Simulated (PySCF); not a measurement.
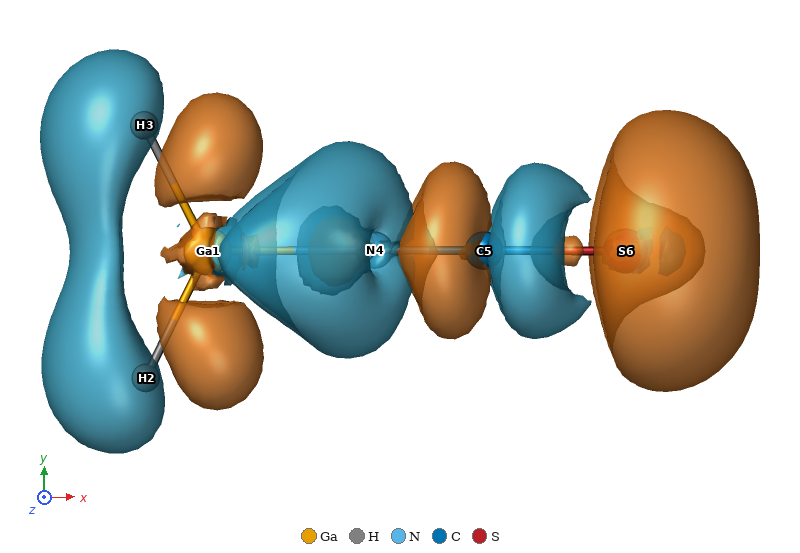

*GaH2(NCS) (CH2GaNS). Change of the electron density in a uniform field of 0.10 V/Å, surfaces at ±0.0008 e/Å³ (light blue: gain, orange: loss).*

Level of theory: PBE0/def2-SVPD (PySCF), at a geometry from GFN2-xTB. No frequency check shows the geometry to be a minimum. GFN2-xTB bond lengths at metals and heavier atoms can be off by up to 0.1 Å and shapes distorted, which carries into these values.

Geometry (Å), atoms numbered from 1:

```
Ga1     -1.6586   -0.0015   -0.0021
H2      -2.3364   -1.3897   -0.0134
H3      -2.3518    1.3792   -0.0149
N4       0.1670    0.0109    0.0194
C5       1.3692    0.0043    0.0074
S6       2.9201   -0.0028   -0.0055
```

### Along which Cartesian direction does the field point?

Along +x: electrons gather on the −x side, against the field.

### How large is the response?

The induced dipole is 0.62 D (along the field); α along this axis, from the fields in both directions, is 122 bohr³ (18.0 Å³).

### Which atoms gain and lose the most charge?

Electrons gather most on Ga1 (Hirshfeld charge changes by −0.009 e) and leave S6 most (+0.023 e); 0.037 electrons are displaced in all.

Timing: the PySCF run behind this (6 atoms in its input) took 29 s on one thread of Arm Neoverse V2. The host was shared with other jobs.
